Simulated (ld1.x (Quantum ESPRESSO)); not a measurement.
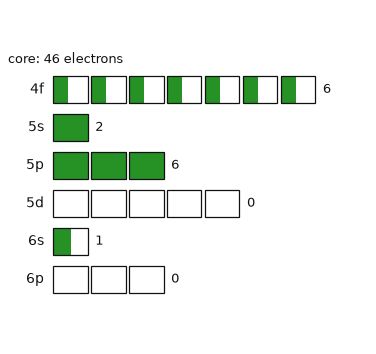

The valence shells of the reference configuration: a box for each of the 2l + 1 orbitals, shaded by the share of the shell that is filled, with the electron count at the right.

## Pseudopotential generation for Sm (part 1 of 2)

Samarium (Sm, Z = 62), core [Kr] 4d10, reference valence 4f6 5s2 5p6 5d0 6s1 6p0 (an ion of charge +1), valence charge 16. Computed at this level: PAW potential, PBE, fully relativistic, made with ld1.x (Quantum ESPRESSO) 7.5.

## The input
```
 &input
   title='Sm', zed=62., rel=2, dft='PBE', iswitch=3,
   config='[Xe] 4f6 5d0 6s1 6p0', rel_dist='average',
   nld=7, rlderiv=5.10, eminld=-6.0, emaxld=5.0, deld=0.02
 /
 &inputp
   pseudotype=3, lpaw=.true., tm=.true., lloc=-2, rcloc=2.88,
   nlcc=.true., new_core_ps=.true.,
   which_augfun='BESSEL', rmatch_augfun=1.82,
   file_pseudopw='Sm.UPF', file_wfcaegen='ae.wfc', file_wfcncgen='nc.wfc', file_beta='beta', file_chi='chi', file_wfcusgen='us.wfc'
 /
8
5S  1  0   2.00   0.00  2.52  2.94  0.0
6S  2  0   1.00   0.00  2.52  2.94  0.0
5P  2  1   6.00   0.00  3.02  3.58  0.0
6P  3  1   0.00   0.00  3.02  3.58  0.0
5D  3  2   0.00   0.00  3.36  4.70  0.0
5D  3  2   0.00   2.85  3.36  4.70  0.0
4F  4  3   6.00   0.00  1.62  2.24  0.0
4F  4  3   0.00   0.10  1.62  2.24  0.0
 &test
   configts(1)='4f6 5s2 5p6 5d0 6s1 6p0'
 /
```

## Input of the test run
```
 &input
   title='Sm', zed=62., rel=2, dft='PBE', iswitch=2,
   config='[Xe] 4f6 5d0 6s1 6p0', rel_dist='average'
 /
 &test
   file_pseudo='Sm.UPF', nconf=8,
   configts(1)='4f6 5s2 5p6 5d0 6s1 6p0',
   configts(2)='4f6 5s2 5p6 5d0 6s2 6p0',
   configts(3)='4f6 5s2 5p6 5d0 6s0 6p0',
   configts(4)='4f5 5s2 5p6 5d0 6s0 6p0',
   configts(5)='4f5 5s2 5p6 5d0 6s2 6p0',
   configts(6)='4f6 5s1 5p6 5d0 6s2 6p0',
   configts(7)='4f5 5s2 5p6 5d1 6s1 6p0',
   configts(8)='4f4 5s2 5p6 5d0 6s0 6p0'
 /
```

Command:
```bash
ld1.x < Sm.in > Sm.out
```

## The program's output
```
     Program LD1 v.7.5
     --------------------------- All-electron run ----------------------------

     Sm
     dirac relativistic calculation

     atomic number is 62.00
     dft =PBE   lsd =0 sic =0 latt =0  beta=0.20 tr2=1.0E-14
     Exchange-correlation= PBE
                           (   1   4   3   4   0   0   0)
     mesh =1259 r(mesh) =  99.27220 a.u. xmin = -7.00 dx = 0.01250
     1 Ry =  13.60569312 eV, c = 137.03599908

     n l j   nl                  e(Ry)          e(Ha)          e(eV)
     Spin orbit split results
     1 0 0.5 1S 1( 2.00)     -3427.9816     -1713.9908    -46640.0659
     2 0 0.5 2S 1( 2.00)      -560.2668      -280.1334     -7622.8180
     2 1 0.5 2P 1( 2.00)      -531.0361      -265.5181     -7225.1144
     2 1 1.5 2P 1( 4.00)      -486.7258      -243.3629     -6622.2414
     3 0 0.5 3S 1( 2.00)      -123.0981       -61.5491     -1674.8350
     3 1 0.5 3P 1( 2.00)      -110.5289       -55.2645     -1503.8229
     3 1 1.5 3P 1( 4.00)      -101.5563       -50.7781     -1381.7436
     4 0 0.5 4S 1( 2.00)       -24.8179       -12.4090      -337.6652
     4 1 0.5 4P 1( 2.00)       -20.0001       -10.0001      -272.1152
     4 1 1.5 4P 1( 4.00)       -18.0311        -9.0155      -245.3252
     3 2 1.5 3D 1( 4.00)       -79.7773       -39.8887     -1085.4255
     3 2 2.5 3D 1( 6.00)       -77.8287       -38.9144     -1058.9136
     5 0 0.5 5S 1( 2.00)        -3.6276        -1.8138       -49.3565
     5 1 0.5 5P 1( 2.00)        -2.3406        -1.1703       -31.8449
     5 1 1.5 5P 1( 4.00)        -2.0809        -1.0405       -28.3122
     4 2 1.5 4D 1( 4.00)       -10.1084        -5.0542      -137.5321
     4 2 2.5 4D 1( 6.00)        -9.7567        -4.8784      -132.7472
     4 3 2.5 4F 1( 2.57)        -0.6513        -0.3257        -8.8619
     4 3 3.5 4F 1( 3.43)        -0.6115        -0.3058        -8.3200
     5 2 1.5 5D 1( 0.00)        -0.5393        -0.2696        -7.3371
     5 2 2.5 5D 1( 0.00)        -0.5224        -0.2612        -7.1073
     6 0 0.5 6S 1( 1.00)        -0.6186        -0.3093        -8.4171
     6 1 0.5 6P 1( 0.00)        -0.4066        -0.2033        -5.5316
     6 1 1.5 6P 1( 0.00)        -0.3832        -0.1916        -5.2140
     Averaged results
     1 0     1S 1( 2.00)     -3427.9816     -1713.9908    -46640.0659
     2 0     2S 1( 2.00)      -560.2668      -280.1334     -7622.8180
     2 1     2P 1( 6.00)      -501.4959      -250.7479     -6823.1991
     3 0     3S 1( 2.00)      -123.0981       -61.5491     -1674.8350
     3 1     3P 1( 6.00)      -104.5472       -52.2736     -1422.4367
     4 0     4S 1( 2.00)       -24.8179       -12.4090      -337.6652
     4 1     4P 1( 6.00)       -18.6874        -9.3437      -254.2552
     3 2     3D 1(10.00)       -78.6081       -39.3041     -1069.5183
     5 0     5S 1( 2.00)        -3.6276        -1.8138       -49.3565
     5 1     5P 1( 6.00)        -2.1675        -1.0837       -29.4897
     4 2     4D 1(10.00)        -9.8974        -4.9487      -134.6612
     4 3     4F 1( 6.00)        -0.6286        -0.3143        -8.5522
     5 2     5D 1( 0.00)        -0.5291        -0.2646        -7.1992
     6 0     6S 1( 1.00)        -0.6186        -0.3093        -8.4171
     6 1     6P 1( 0.00)        -0.3910        -0.1955        -5.3199

     final scf error:  9.1E-15 reached in  27 iterations

     Etot =  -20868.583789 Ry,  -10434.291895 Ha, -283931.546950 eV

     Ekin =   22630.554995 Ry,   11315.277497 Ha,  307904.386463 eV
     Encl =  -51109.739111 Ry,  -25554.869556 Ha, -695383.425942 eV
     Eh   =    8083.075690 Ry,    4041.537845 Ha,  109975.847323 eV
     Exc  =    -472.475363 Ry,    -236.237681 Ha,   -6428.354793 eV

     normalization and overlap integrals

     s(1S/1S) =  1.000000  <r> =   0.0227  <r2> =    0.0007  r(max) =   0.0144
     s(2S/2S) =  1.000000  <r> =   0.0965  <r2> =    0.0110  r(max) =   0.0819
     s(2P/2P) =  1.000000  <r> =   0.0807  <r2> =    0.0080  r(max) =   0.0630
     s(2P/2P) =  1.000000  <r> =   0.0874  <r2> =    0.0093  r(max) =   0.0679
     s(3S/3S) =  1.000000  <r> =   0.2545  <r2> =    0.0742  r(max) =   0.2341
     s(3P/3P) =  1.000000  <r> =   0.2442  <r2> =    0.0693  r(max) =   0.2199
     s(3P/3P) =  1.000000  <r> =   0.2569  <r2> =    0.0765  r(max) =   0.2341
     s(4S/4S) =  1.000000  <r> =   0.5791  <r2> =    0.3787  r(max) =   0.5408
     s(4P/4P) =  1.000000  <r> =   0.5933  <r2> =    0.4007  r(max) =   0.5476
     s(4P/4P) =  1.000000  <r> =   0.6222  <r2> =    0.4404  r(max) =   0.5686
     s(3D/3D) =  1.000000  <r> =   0.2286  <r2> =    0.0616  r(max) =   0.1869
     s(3D/3D) =  1.000000  <r> =   0.2326  <r2> =    0.0636  r(max) =   0.1893
     s(5S/5S) =  1.000000  <r> =   1.4104  <r2> =    2.2389  r(max) =   1.2654
     s(5P/5P) =  1.000000  <r> =   1.5921  <r2> =    2.8801  r(max) =   1.3811
     s(5P/5P) =  1.000000  <r> =   1.6871  <r2> =    3.2368  r(max) =   1.4519
     s(4D/4D) =  1.000000  <r> =   0.6648  <r2> =    0.5133  r(max) =   0.5830
     s(4D/4D) =  1.000000  <r> =   0.6752  <r2> =    0.5293  r(max) =   0.5903
     s(4F/4F) =  1.000000  <r> =   0.9966  <r2> =    1.3684  r(max) =   0.6129
     s(4F/4F) =  1.000000  <r> =   1.0157  <r2> =    1.4314  r(max) =   0.6129
     s(5D/5D) =  1.000000  <r> =   2.7919  <r2> =    9.3411  r(max) =   2.0603
     s(5D/5D) =  1.000000  <r> =   2.8610  <r2> =    9.8079  r(max) =   2.1125
     s(6S/6S) =  1.000000  <r> =   3.9119  <r2> =   17.1997  r(max) =   3.4396
     s(6P/6P) =  1.000000  <r> =   4.8414  <r2> =   26.3715  r(max) =   4.2540
     s(6P/6P) =  1.000000  <r> =   5.0673  <r2> =   28.8471  r(max) =   4.4166

     ------------------------ End of All-electron run ------------------------

     --------------------- Generating PAW atomic setup --------------------

      Generating local potential from pseudized AE potential:
      Matching radius rcloc =   2.8800
      Enforcing V''(0)=0 (lloc=-2)

      Local pseudo, rcloc= 2.852 Estimated cut-off energy=     3.92 Ry

      Computing core charge for nlcc:

       r > 0.90 : true rho core
      Core charge pseudized with two Bessel functions
      Integrated core pseudo-charge :  25.08

     Fully relativistic calculation: |psi|^2

     Wfc 5S LC norm =  0.99976039 SC norm =  0.00023961 missing  0.00000000
     Speed at rcutus      0.221 a.u.,  v/c =  0.001612,  (v/c)^2 = -0.00000260

     Wfc 6S LC norm =  0.99996790 SC norm =  0.00003163 missing  0.00000047
     Speed at rcutus      0.461 a.u.,  v/c =  0.003365,  (v/c)^2 =  0.00001132

     Wfc 5P LC norm =  0.99981244 SC norm =  0.00018756 missing  0.00000000
     Speed at rcutus      0.130 a.u.,  v/c =  0.000946,  (v/c)^2 = -0.00000089

     Wfc 5P LC norm =  0.99983225 SC norm =  0.00016775 missing  0.00000000
     Speed at rcutus      0.148 a.u.,  v/c =  0.001079,  (v/c)^2 = -0.00000116

     Wfc 6P LC norm =  0.99997916 SC norm =  0.00002069 missing  0.00000015
     Speed at rcutus      0.367 a.u.,  v/c =  0.002676,  (v/c)^2 =  0.00000716

     Wfc 6P LC norm =  0.99998066 SC norm =  0.00001797 missing  0.00000136
     Speed at rcutus      0.349 a.u.,  v/c =  0.002544,  (v/c)^2 =  0.00000647

     Wfc 5D LC norm =  0.99993808 SC norm =  0.00006190 missing  0.00000002
     Speed at rcutus      0.100 a.u.,  v/c =  0.000731,  (v/c)^2 =  0.00000054

     Wfc 5D LC norm =  0.99994115 SC norm =  0.00005851 missing  0.00000033
     Speed at rcutus      0.111 a.u.,  v/c =  0.000810,  (v/c)^2 =  0.00000066

     Wfc 4F LC norm =  0.99956176 SC norm =  0.00043824 missing  0.00000000
     Speed at rcutus      0.343 a.u.,  v/c =  0.002504,  (v/c)^2 =  0.00000627

     Wfc 4F LC norm =  0.99957135 SC norm =  0.00042865 missing  0.00000001
     Speed at rcutus      0.358 a.u.,  v/c =  0.002609,  (v/c)^2 =  0.00000681
      Wfc-us  5S rcutus= 2.924  Estimated cut-off energy=     6.86 Ry
      Wfc-us  6S rcutus= 2.924  Estimated cut-off energy=    14.03 Ry
      Wfc-us  5P rcutus= 3.571  Estimated cut-off energy=     7.12 Ry
      Wfc-us  5P rcutus= 3.571  Estimated cut-off energy=     7.04 Ry
      Wfc-us  6P rcutus= 3.571  Estimated cut-off energy=     5.60 Ry
      Wfc-us  6P rcutus= 3.571  Estimated cut-off energy=     5.49 Ry
      Wfc-us  5D rcutus= 4.701  Estimated cut-off energy=     5.42 Ry
      Wfc-us  5D rcutus= 4.701  Estimated cut-off energy=     5.41 Ry
      Wfc-us  5D rcutus= 4.701  Estimated cut-off energy=     5.37 Ry
      Wfc-us  5D rcutus= 4.701  Estimated cut-off energy=     5.30 Ry
      Wfc-us  4F rcutus= 2.221  Estimated cut-off energy=    32.64 Ry
      Wfc-us  4F rcutus= 2.221  Estimated cut-off energy=    32.59 Ry
      Wfc-us  4F rcutus= 2.221  Estimated cut-off energy=    27.49 Ry
      Wfc-us  4F rcutus= 2.221  Estimated cut-off energy=    27.34 Ry

     Required augmentation: BESSEL   radius:    1.820000
     Suggested rho cutoff for augmentation:  45.61 Ry

     Estimated PAW energy = -605.666718 Ryd

     The PAW screened D coefficients
    -2.32785     0.35437     0.00000     0.00000     0.00000     0.00000
     0.00000     0.00000     0.00000     0.00000     0.00000     0.00000
     0.00000     0.00000
     0.35437    -0.12806     0.00000     0.00000     0.00000     0.00000
     0.00000     0.00000     0.00000     0.00000     0.00000     0.00000
     0.00000     0.00000
     0.00000     0.00000    -2.11617     0.00000    -0.28416     0.00000
     0.00000     0.00000     0.00000     0.00000     0.00000     0.00000
     0.00000     0.00000
     0.00000     0.00000     0.00000    -1.77882     0.00000    -0.28688
     0.00000     0.00000     0.00000     0.00000     0.00000     0.00000
     0.00000     0.00000
     0.00000     0.00000    -0.28416     0.00000     0.11353     0.00000
     0.00000     0.00000     0.00000     0.00000     0.00000     0.00000
     0.00000     0.00000
     0.00000     0.00000     0.00000    -0.28688     0.00000     0.07399
     0.00000     0.00000     0.00000     0.00000     0.00000     0.00000
     0.00000     0.00000
     0.00000     0.00000     0.00000     0.00000     0.00000     0.00000
    -0.39943     0.00000    -0.05513     0.00000     0.00000     0.00000
     0.00000     0.00000
     0.00000     0.00000     0.00000     0.00000     0.00000     0.00000
     0.00000    -0.37329     0.00000    -0.05981     0.00000     0.00000
     0.00000     0.00000
     0.00000     0.00000     0.00000     0.00000     0.00000     0.00000
    -0.05513     0.00000     0.19239     0.00000     0.00000     0.00000
     0.00000     0.00000
     0.00000     0.00000     0.00000     0.00000     0.00000     0.00000
     0.00000    -0.05981     0.00000     0.20146     0.00000     0.00000
     0.00000     0.00000
     0.00000     0.00000     0.00000     0.00000     0.00000     0.00000
     0.00000     0.00000     0.00000     0.00000    -1.36483     0.00000
    -0.19736     0.00000
     0.00000     0.00000     0.00000     0.00000     0.00000     0.00000
     0.00000     0.00000     0.00000     0.00000     0.00000    -1.34394
     0.00000    -0.21995
     0.00000     0.00000     0.00000     0.00000     0.00000     0.00000
     0.00000     0.00000     0.00000     0.00000    -0.19736     0.00000
     0.03907     0.00000
     0.00000     0.00000     0.00000     0.00000     0.00000     0.00000
     0.00000     0.00000     0.00000     0.00000     0.00000    -0.21995
     0.00000     0.03109

     The PAW descreened D coefficients (US)
     0.29020    -0.89889     0.00000     0.00000     0.00000     0.00000
     0.00000     0.00000     0.00000     0.00000     0.00000     0.00000
     0.00000     0.00000
    -0.89889    -1.50263     0.00000     0.00000     0.00000     0.00000
     0.00000     0.00000     0.00000     0.00000     0.00000     0.00000
     0.00000     0.00000
     0.00000     0.00000     3.33567     0.00000     1.11550     0.00000
     0.00000     0.00000     0.00000     0.00000     0.00000     0.00000
     0.00000     0.00000
     0.00000     0.00000     0.00000     3.26575     0.00000     1.19438
     0.00000     0.00000     0.00000     0.00000     0.00000     0.00000
     0.00000     0.00000
     0.00000     0.00000     1.11550     0.00000    -0.04009     0.00000
     0.00000     0.00000     0.00000     0.00000     0.00000     0.00000
     0.00000     0.00000
     0.00000     0.00000     0.00000     1.19438     0.00000     0.09163
     0.00000     0.00000     0.00000     0.00000     0.00000     0.00000
     0.00000     0.00000
     0.00000     0.00000     0.00000     0.00000     0.00000     0.00000
     4.70988     0.00000     2.87313     0.00000     0.00000     0.00000
     0.00000     0.00000
     0.00000     0.00000     0.00000     0.00000     0.00000     0.00000
     0.00000     4.49521     0.00000     3.03904     0.00000     0.00000
     0.00000     0.00000
     0.00000     0.00000     0.00000     0.00000     0.00000     0.00000
     2.87313     0.00000    -5.06925     0.00000     0.00000     0.00000
     0.00000     0.00000
     0.00000     0.00000     0.00000     0.00000     0.00000     0.00000
     0.00000     3.03904     0.00000    -5.23751     0.00000     0.00000
     0.00000     0.00000
     0.00000     0.00000     0.00000     0.00000     0.00000     0.00000
     0.00000     0.00000     0.00000     0.00000     1.42689     0.00000
     1.14843     0.00000
     0.00000     0.00000     0.00000     0.00000     0.00000     0.00000
     0.00000     0.00000     0.00000     0.00000     0.00000     1.43026
     0.00000     1.15427
     0.00000     0.00000     0.00000     0.00000     0.00000     0.00000
     0.00000     0.00000     0.00000     0.00000     1.14843     0.00000
     0.66271     0.00000
     0.00000     0.00000     0.00000     0.00000     0.00000     0.00000
     0.00000     0.00000     0.00000     0.00000     0.00000     1.15427
     0.00000     0.68640

     ------------------- End of pseudopotential generation -------------------
```

(Continued in part 2.) Outcome of the run: generated; ld1.x warns of wrong node counts.

Cost: the calculation behind this took 3.4 s (wall time) on one thread (processor not recorded).
